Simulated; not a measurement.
# Single-point calculation of LaTe

System: LaTe (Fm-3m, 2 atoms in the cell).
Method: DFT, PBE, plane waves, PAW, spin-orbit coupling.

The structure was built on a prototype by a generator; it need not be a known phase. Figures and captions count atoms from 1; the log counts them from 0 in places.

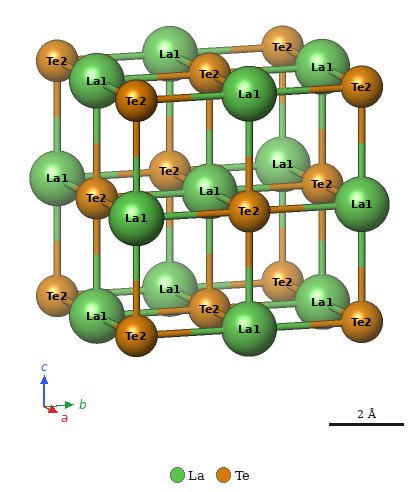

*The structure (ball-and-stick view of the cell 4 times as large as that of the calculation, set on its symmetry axes, seen slightly off an axis; atoms are numbered from 1 in the order of the input). An atom can appear more than once, as a periodic image.*

Near neighbours in the periodic cell (some may lie outside the picture): La has 6 Te at 3.24 Å; Te has 6 La at 3.24 Å.

### Input
```yaml
crystal:
  lattice:
    - [0.0, 3.2435118242, 3.2435118242]
    - [3.2435118242, 0.0, 3.2435118242]
    - [3.2435118242, 3.2435118242, 0.0]
  atoms:
    - { symbol: La, position: [0.5, 0.5, 0.5] }
    - { symbol: Te, position: [0.0, 0.0, 0.0] }
basis:
  ecutwfc: 420
  ecutrho_ratio: 4
kpoints:
  mp_grid: { grid: [10, 10, 10], shift: [0.5, 0.5, 0.5] }
hamiltonian:
  xc: pbe
scf:
  occupations: { method: gaussian, width: 0.05 }
  convergence: { dr2_threshold: 0.0001 }
output:
  forces: true
  stress: true
  write_density: true
  write_potential: true
  elf: true
  volumetric_format: npy
magnetization:
  noncollinear: true
  spin_orbit: true
```

Hardware: 4 threads of AMD EPYC (Zen 5), 32 GiB of memory available, shared host.

Command:
```bash
dft run input.yaml --threads 4 --pin off --max-ram 7168MiB --backend cpu --events-out ev --progress --plain --runs-dir out
```

### What the program printed
```
Warning: crystal.symmetry: narrowed to the stabiliser of the k-point mesh — unitary ops 48 → 12, anti-unitary 48 → 12; excluded 72 operations that carry a point of the 10×10×10 mesh (shift [0.5, 0.5, 0.5]) off the mesh (the run samples exactly the mesh kpoints.mp_grid names, as under crystal.symmetry.detect: false, and its converged state has the mesh's symmetry, not the crystal's; ε∞, the Born charges and the force constants of a linear response (`dielectric:` by the response, `phonons.method: dfpt`) are averaged over those of the crystal's operations that the state keeps within a tolerance, where `mesh_tensors`, `unaveraged_element` or `gamma_mean_max_change_ev_ang2` stands beside them; a row that `dielectric.field_direction` solves alone is averaged likewise, with nothing beside; a Γ-centred mesh of equal divisions is mapped onto itself by every operation and keeps the whole group, as does a half-shifted one under kpoints.further_shifts: images)
Warning: scf.convergence.dr2_threshold = 1e-4 eV is looser than this run's default, which is 1e-7 eV or tighter. The error in the forces grows as the threshold's square root, so leave the key out unless less accurate forces are enough
Warning: output.stress: scf.convergence.dr2_threshold = 1e-4 eV is looser than the 2e-10 eV advised for a printed stress (1e-10 eV for each atom of the cell: 2). What an SCF threshold leaves in a stress goes as its square root, and in the free energy as the threshold itself, and one threshold admits the most on a small cell: of the crystals measured, under no hybrid functional and no lock of the moments, on runs that ended without the residual-converged pass, on stresses that held no estimate of that error, the worst erred by over 100 MPa in a component at 1e-7 eV an atom and by under 5 at 1e-10. Set scf.convergence.dr2_threshold to 2e-10 eV or tighter. The threshold is an SCF's pass mark: one that does not reach it within its budget of iterations ends unconverged, or closes short of it on a stop that the run arms, and scf.convergence.dr2_threshold's page says what that costs each kind of run
Engine: dft, x86_64-unknown-linux-gnu
Pseudopotentials: kind: paw_fr
Pseudopotential: La, paw_fr, valence charge 11, recommended cutoff 420 eV (normal), La.paw#standard-fr
Pseudopotential: Te, paw_fr, valence charge 16, recommended cutoff 420 eV (normal), Te.paw#standard-fr
Functional definition: PBE
  parameter kappa = 0.804
  parameter beta = 0.06672455060314922
  exchange = pbe_x(kappa = kappa, mu = beta*pi^2/3)
  correlation = pbe_c(beta = beta)
non-collinear run that drives no moment, with spin-orbit: no starting moment large enough to seed its density (crystal.atoms[].spin), no starting occupations that ask for one, no magnetisation constraint and no magnetic field, so the semilocal B_xc is pinned to zero
Crystal: 2 atoms, lattice volume = 68.246 Å³
Basis set: ecut = 420 eV, 1363 PW (Γ), exchange–correlation on 64×64×64 points (8 copies of the dense FFT grid, shifted against one another)
Bands: 36, of which v1, the nominal top of the filled ones, is band 27 counted from 1 (26 counted from 0)
Symmetry: 12 space group operations + 12 with time reversal
k-points: 110 of 1000
Projection manifold: j_resolved (fully-relativistic pseudo-atomic orbitals)
Non-local potential: La, projectors of the file, l = 0: 3, l = 1: 4, l = 2: 4, l = 3: 6
Non-local potential: Te, projectors of the file, l = 0: 2, l = 1: 4, l = 2: 4, l = 3: 4
PAW form: soft (Blöchl's): semilocal exchange-correlation on the pseudo side does not see the compensation charge
PAW one-centre angular grid: La, 590 points (default); XC on 64 Gauss nodes
PAW one-centre angular grid: Te, 590 points (default); XC on 64 Gauss nodes
Initial density: superposition of atomic densities (chi_scale 0.1, normalization cell, long waves kept (reshape's long-wave potential 0.00 eV rms))
Initial wavefunctions: pseudopotential atomic-orbital guess
Functional: x = pbe(κ = 0.804, μ = 0.2195149727645171), c = pbe(β = 0.06672455060314922)
SCF iter   1: F=—  HF=-13241.940031 eV  |F-HF|=—  |Δ(HF+E_count)|=         —  Δρ=4.04e-2  dr2=2.61e0  dr2_m=0.00e0 (ungated)  ethr=3.10e-3  |M|=0.00e0 ∫|m|=0.00e0 μB  |m|>n=0.0e0 m-floor=0.0e0 τ_xc=0.0e0  β_m=0.30  ⟨swp⟩=5.0  Hψ=10495  notcnv=0
preconditioner: auto → Kerker (q_TF=auto, 2.338 Å⁻¹)  [metal: Δε(μ)=0.013 eV  Ē_g=4.743 eV  σ=0.050 eV  W_gap=0.14  n_scr=14 (ndim 8)  ℏωp=13.5 eV  f_vac=0.000  D(μ)=2.93/eV (n_scr^D=26)]
spin=Noncollinear: Kerker preconditioning applied to the charge; magnetization (m_x, m_y, m_z) channels mix plain (no charge-response kernel on spin).
SCF iter   2: F=—  HF=-13241.501194 eV  |F-HF|=—  |Δ(HF+E_count)|=   4.39e-1  Δρ=2.31e-2  dr2=7.87e-1  dr2_m=0.00e0 (ungated)  ethr=3.10e-3  |M|=0.00e0 ∫|m|=0.00e0 μB  |m|>n=0.0e0 m-floor=0.0e0 τ_xc=0.0e0  β_m=0.43  ⟨swp⟩=4.2  Hψ=3894  notcnv=0  defer=198
SCF iter   3: F=—  HF=-13241.299995 eV  |F-HF|=—  |Δ(HF+E_count)|=   2.01e-1  Δρ=9.94e-3  dr2=1.22e-1  dr2_m=0.00e0 (ungated)  ethr=2.92e-3  |M|=0.00e0 ∫|m|=0.00e0 μB  |m|>n=0.0e0 m-floor=0.0e0 τ_xc=0.0e0  β_m=0.55  ⟨swp⟩=3.5  Hψ=3128  notcnv=0  defer=200
SCF iter   4: F=—  HF=-13241.258628 eV  |F-HF|=—  |Δ(HF+E_count)|=   4.14e-2  Δρ=2.30e-3  dr2=3.79e-3  dr2_m=0.00e0 (ungated)  ethr=4.53e-4  |M|=0.00e0 ∫|m|=0.00e0 μB  |m|>n=0.0e0 m-floor=0.0e0 τ_xc=0.0e0  β_m=0.64  ⟨swp⟩=4.3  Hψ=3837  notcnv=0  defer=294
SCF iter   5: F=—  HF=-13241.257840 eV  |F-HF|=—  |Δ(HF+E_count)|=   7.88e-4  Δρ=9.22e-4  dr2=9.59e-4  dr2_m=0.00e0 (ungated)  ethr=1.40e-5  |M|=0.00e0 ∫|m|=0.00e0 μB  |m|>n=0.0e0 m-floor=0.0e0 τ_xc=0.0e0  β_m=0.82  ⟨swp⟩=2.5  Hψ=3168  notcnv=0  defer=292
SCF iter   6: F=—  HF=-13241.257858 eV  |F-HF|=—  |Δ(HF+E_count)|=   1.86e-5  Δρ=2.94e-4  dr2=1.06e-4  dr2_m=0.00e0 (ungated)  ethr=3.55e-6  |M|=0.00e0 ∫|m|=0.00e0 μB  |m|>n=0.0e0 m-floor=0.0e0 τ_xc=0.0e0  β_m=0.91  ⟨swp⟩=2.0  Hψ=2789  notcnv=0  defer=292
SCF iter   7: F=-13241.257848 eV  HF=-13241.257849 eV  |F-HF|=1.57e-6  |Δ(HF+E_count)|=   8.74e-6  Δρ=7.44e-5  dr2=3.51e-6  dr2_m=0.00e0 (ungated)  ethr=3.70e-7  |M|=0.00e0 ∫|m|=0.00e0 μB  |m|>n=0.0e0 m-floor=0.0e0 τ_xc=0.0e0  ⟨swp⟩=20.5  Hψ=21470  notcnv=0
SCF 1 converged in 7 iterations: F = -13241.257848 eV  dr2 = 3.51e-6
  Residual-converged pass: ⟨swp⟩=3.4  Hψ=4323  notcnv=0  max |occ|·‖R‖ = 7.0e-9 eV (tolerance 1.0e-8 eV)  dr2=3.51e-6  dr2_m=0.00e0 (ungated)  dr2_onsite=4.02e-7  max |Δocc| = 4.2e-10
  greatest PAW one-centre occupation: 0.997 electrons in one spin orbital (limit 2), on the Te atom at site 1 (counted from 0), in its partial waves of l = 2
```

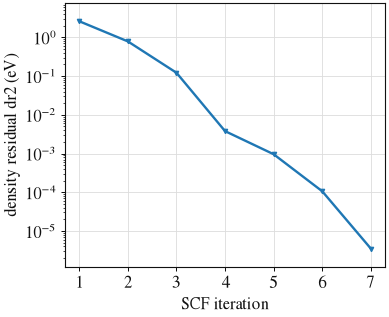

*Convergence of the self-consistent field: density residual dr2 against the SCF iteration.*

The residual falls at every step.

```
SCF converged after 7 iterations
Magnetization: |M| = 0.0000 μB,  M = (+0.0000, +0.0000, +0.0000) μB
Absolute magnetization: 0.0000 μB (∫|m|)
  site 0: m = (+0.0000, +0.0000, +0.0000) μB, |m| = 0.0000 μB  (R = 1.34 Å)
  site 1: m = (+0.0000, +0.0000, +0.0000) μB, |m| = 0.0000 μB  (R = 1.34 Å)
Free energy (F): -13241.257848 eV
Harris-Foulkes:  -13241.257849 eV  (|F-HF|=1.57e-6)
Internal energy: -13241.255782 eV  (E = F + TS)
E sigma→0 (E₀):  -13241.256815 eV
Entropy (-TS):   -0.002066 eV (-1.033 meV/atom)
Fermi energy:    11.251561 eV
--- Per-component energies (eV) ---
  E_band       = -287.511066
  E_kinetic    = 372.772167
  E_local      = -1660.536339  (includes V_loc(G=0)·N_el)
  E_nonlocal   = -212.501250
  E_hartree    = 955.654924
  E_xc         = -263.809096
  E_vxc        = -252.000926  (∫ρ·V_xc dr)
  E_paw        = -10088.680207  (= ΣΔE_a)
  E_vpaw       = -446.490367  (= ΣTr[D̂ρ^β])
  E_aug_tail   = -0.000160  (compensation charges beyond the density's cutoff)
  E_ewald      = -2344.155821
  E_smearing   = -0.002066  (= −TS)
  E_closure    = -0.000000  (closes the sum)
  Σ components = -13241.257848   (vs F -13241.257848, Δ=0.00e0)
--- Forces (eV/Å), atoms counted from 1 ---
  atom   1  La     0.00000000     0.00000000     0.00000000
  atom   2  Te     0.00000000    -0.00000000     0.00000000
  max |Σ_I F_I| component: 2.52e-29 eV/Å
--- Stress (GPa, compression-positive) ---
       -0.012148       0.089102       0.089102
        0.089102      -0.012148       0.089102
        0.089102       0.089102      -0.012148
  P = ⅓ Tr σ = -0.0121 GPa (-0.121 kbar)
--- Band table (eV; the first three rows and the last of 110) ---
  k-point 0: bands = ["-27.0108", "-27.0108", "-27.0107", "-27.0107", "-25.5518", "-25.5518", "-25.5517", "-25.5517", "-25.5386", "-25.5386", "-22.2507", "-22.2507", "-7.6453", "-7.6453", "-5.2086", "-5.2086", "-5.2015", "-5.2015", "-0.9921", "-0.9921", "8.2601", "8.2601", "9.0670", "9.0670", "9.1088", "9.1088", "11.2307", "11.2307", "11.2511", "11.2511", "11.3344", "11.3344", "11.9467", "11.9467", "11.9492", "11.9492"]
  k-point 1: bands = ["-27.0108", "-27.0108", "-27.0107", "-27.0107", "-25.5518", "-25.5518", "-25.5517", "-25.5517", "-25.5386", "-25.5386", "-22.2482", "-22.2482", "-7.6582", "-7.6582", "-5.2574", "-5.2574", "-5.2040", "-5.2040", "-0.8685", "-0.8685", "7.9207", "7.9207", "8.5877", "8.5877", "8.8681", "8.8681", "11.2365", "11.2365", "11.3622", "11.3622", "11.5536", "11.5536", "12.0643", "12.0643", "12.2426", "12.2426"]
  k-point 2: bands = ["-27.0108", "-27.0108", "-27.0106", "-27.0106", "-25.5519", "-25.5519", "-25.5516", "-25.5516", "-25.5385", "-25.5385", "-22.2430", "-22.2430", "-7.6864", "-7.6864", "-5.3544", "-5.3544", "-5.2080", "-5.2080", "-0.6061", "-0.6061", "7.2774", "7.2774", "8.0030", "8.0030", "8.3728", "8.3728", "11.3178", "11.3178", "11.6415", "11.6415", "11.8843", "11.8843", "12.3234", "12.3234", "12.4117", "12.4117"]
  k-point 109: bands = ["-27.0108", "-27.0108", "-27.0105", "-27.0105", "-25.5521", "-25.5521", "-25.5515", "-25.5515", "-25.5382", "-25.5382", "-22.2302", "-22.2302", "-7.7524", "-7.7524", "-5.5328", "-5.5328", "-5.2309", "-5.2309", "-0.0379", "-0.0379", "6.1297", "6.1297", "7.2836", "7.2836", "7.6109", "7.6109", "11.9398", "11.9398", "12.2230", "12.2230", "12.2637", "12.2637", "12.5202", "12.5202", "12.5564", "12.5564"]
```

### File rho_z.tsv
```
# z_ang	rho[e/angstrom^3]	m_x[e/angstrom^3]	m_y[e/angstrom^3]	m_z[e/angstrom^3]	m_norm[e/angstrom^3]
# format = dft-planar-average/11
# lattice	0.000000000	3.243511824	3.243511824
# lattice	3.243511824	0.000000000	3.243511824
# lattice	3.243511824	3.243511824	0.000000000
# sites	2
# site	57	3.243511824	3.243511824	3.243511824
# site	52	0.000000000	0.000000000	0.000000000
0.000000	8.617433e-1	0.000000e0	0.000000e0	0.000000e0	0.000000e0
0.143344	8.220174e-1	0.000000e0	0.000000e0	0.000000e0	0.000000e0
0.286689	7.147252e-1	0.000000e0	0.000000e0	0.000000e0	0.000000e0
0.430033	5.707442e-1	0.000000e0	0.000000e0	0.000000e0	0.000000e0
0.573377	4.279388e-1	0.000000e0	0.000000e0	0.000000e0	0.000000e0
0.716722	3.173218e-1	0.000000e0	0.000000e0	0.000000e0	0.000000e0
0.860066	2.526483e-1	0.000000e0	0.000000e0	0.000000e0	0.000000e0
1.003410	2.283962e-1	0.000000e0	0.000000e0	0.000000e0	0.000000e0
1.146755	2.295754e-1	0.000000e0	0.000000e0	0.000000e0	0.000000e0
1.290099	2.449586e-1	0.000000e0	0.000000e0	0.000000e0	0.000000e0
1.433443	2.687322e-1	0.000000e0	0.000000e0	0.000000e0	0.000000e0
1.576788	2.948111e-1	0.000000e0	0.000000e0	0.000000e0	0.000000e0
1.720132	3.174683e-1	0.000000e0	0.000000e0	0.000000e0	0.000000e0
1.863476	3.343865e-1	0.000000e0	0.000000e0	0.000000e0	0.000000e0
2.006821	3.457360e-1	0.000000e0	0.000000e0	0.000000e0	0.000000e0
2.150165	3.523904e-1	0.000000e0	0.000000e0	0.000000e0	0.000000e0
2.293509	3.546601e-1	0.000000e0	0.000000e0	0.000000e0	0.000000e0
2.436854	3.523904e-1	0.000000e0	0.000000e0	0.000000e0	0.000000e0
2.580198	3.457360e-1	0.000000e0	0.000000e0	0.000000e0	0.000000e0
2.723542	3.343865e-1	0.000000e0	0.000000e0	0.000000e0	0.000000e0
2.866887	3.174683e-1	0.000000e0	0.000000e0	0.000000e0	0.000000e0
3.010231	2.948111e-1	0.000000e0	0.000000e0	0.000000e0	0.000000e0
3.153575	2.687322e-1	0.000000e0	0.000000e0	0.000000e0	0.000000e0
3.296919	2.449586e-1	0.000000e0	0.000000e0	0.000000e0	0.000000e0
3.440264	2.295754e-1	0.000000e0	0.000000e0	0.000000e0	0.000000e0
3.583608	2.283962e-1	0.000000e0	0.000000e0	0.000000e0	0.000000e0
3.726952	2.526483e-1	0.000000e0	0.000000e0	0.000000e0	0.000000e0
3.870297	3.173218e-1	0.000000e0	0.000000e0	0.000000e0	0.000000e0
4.013641	4.279388e-1	0.000000e0	0.000000e0	0.000000e0	0.000000e0
4.156985	5.707442e-1	0.000000e0	0.000000e0	0.000000e0	0.000000e0
4.300330	7.147252e-1	0.000000e0	0.000000e0	0.000000e0	0.000000e0
4.443674	8.220174e-1	0.000000e0	0.000000e0	0.000000e0	0.000000e0
```

### File v_z.tsv
```
# z_ang	v_es[eV]	v_tot[eV]	b_x[eV]	b_y[eV]	b_z[eV]
# format = dft-planar-average/11
# xc	pbe
# density_cutoff_ev	1680
# datasets	La=:simpson_from_first_knot:soft	Te=:simpson_from_first_knot:soft
# lattice	0.000000000	3.243511824	3.243511824
# lattice	3.243511824	0.000000000	3.243511824
# lattice	3.243511824	3.243511824	0.000000000
# sites	2
# site	57	3.243511824	3.243511824	3.243511824
# site	52	0.000000000	0.000000000	0.000000000
0.000000	1.143986e1	1.462489e0	0.000000e0	0.000000e0	0.000000e0
0.143344	1.117974e1	1.236711e0	0.000000e0	0.000000e0	0.000000e0
0.286689	1.048436e1	6.415938e-1	0.000000e0	0.000000e0	0.000000e0
0.430033	9.569309e0	-1.204782e-1	0.000000e0	0.000000e0	0.000000e0
0.573377	8.680230e0	-8.260315e-1	0.000000e0	0.000000e0	0.000000e0
0.716722	8.006468e0	-1.318745e0	0.000000e0	0.000000e0	0.000000e0
0.860066	7.625304e0	-1.574980e0	0.000000e0	0.000000e0	0.000000e0
1.003410	7.475630e0	-1.690062e0	0.000000e0	0.000000e0	0.000000e0
1.146755	7.323773e0	-1.876662e0	0.000000e0	0.000000e0	0.000000e0
1.290099	6.867712e0	-2.411939e0	0.000000e0	0.000000e0	0.000000e0
1.433443	6.030401e0	-3.362895e0	0.000000e0	0.000000e0	0.000000e0
1.576788	5.040706e0	-4.468195e0	0.000000e0	0.000000e0	0.000000e0
1.720132	4.185824e0	-5.410039e0	0.000000e0	0.000000e0	0.000000e0
1.863476	3.604496e0	-6.043270e0	0.000000e0	0.000000e0	0.000000e0
2.006821	3.314450e0	-6.354993e0	0.000000e0	0.000000e0	0.000000e0
2.150165	3.231467e0	-6.446848e0	0.000000e0	0.000000e0	0.000000e0
2.293509	3.226130e0	-6.456505e0	0.000000e0	0.000000e0	0.000000e0
2.436854	3.231467e0	-6.446848e0	0.000000e0	0.000000e0	0.000000e0
2.580198	3.314450e0	-6.354993e0	0.000000e0	0.000000e0	0.000000e0
2.723542	3.604496e0	-6.043270e0	0.000000e0	0.000000e0	0.000000e0
2.866887	4.185824e0	-5.410039e0	0.000000e0	0.000000e0	0.000000e0
3.010231	5.040706e0	-4.468195e0	0.000000e0	0.000000e0	0.000000e0
3.153575	6.030401e0	-3.362895e0	0.000000e0	0.000000e0	0.000000e0
3.296919	6.867712e0	-2.411939e0	0.000000e0	0.000000e0	0.000000e0
3.440264	7.323773e0	-1.876662e0	0.000000e0	0.000000e0	0.000000e0
3.583608	7.475630e0	-1.690062e0	0.000000e0	0.000000e0	0.000000e0
3.726952	7.625304e0	-1.574980e0	0.000000e0	0.000000e0	0.000000e0
3.870297	8.006468e0	-1.318745e0	0.000000e0	0.000000e0	0.000000e0
4.013641	8.680230e0	-8.260315e-1	0.000000e0	0.000000e0	0.000000e0
4.156985	9.569309e0	-1.204782e-1	0.000000e0	0.000000e0	0.000000e0
4.300330	1.048436e1	6.415938e-1	0.000000e0	0.000000e0	0.000000e0
4.443674	1.117974e1	1.236711e0	0.000000e0	0.000000e0	0.000000e0
```

### Key numbers

| quantity | value |
| --- | --- |
| outcome | converged |
| space group (tolerance 0.01 Å) | Fm-3m (225) |
| electrons treated | 27 |
| free energy | −13241.2578 eV |
| Fermi energy | 11.252 eV |
| net moment of the cell | 0.00 μB |
| integrated absolute moment | 0.00 μB |
| pressure | −0.01 GPa |
| largest force (length of the vector) | under 0.001 eV/Å |
| wall time | 5.1 s (CPU time 19 s) |
| peak memory | 0.94 GiB |

### Remarks

Settings chosen away from the usual ones: kpoints.mp_grid.shift = [0.5, 0.5, 0.5], scf.convergence.dr2_threshold = 0.0001. These settings are looser than, or depart from, a standard set-up, so the numbers are not reference values for this system. Warnings of the run: the SCF threshold is loose for the printed forces; the SCF threshold is looser than advised for the printed stress; the k-point mesh lowers the symmetry that the run can use.
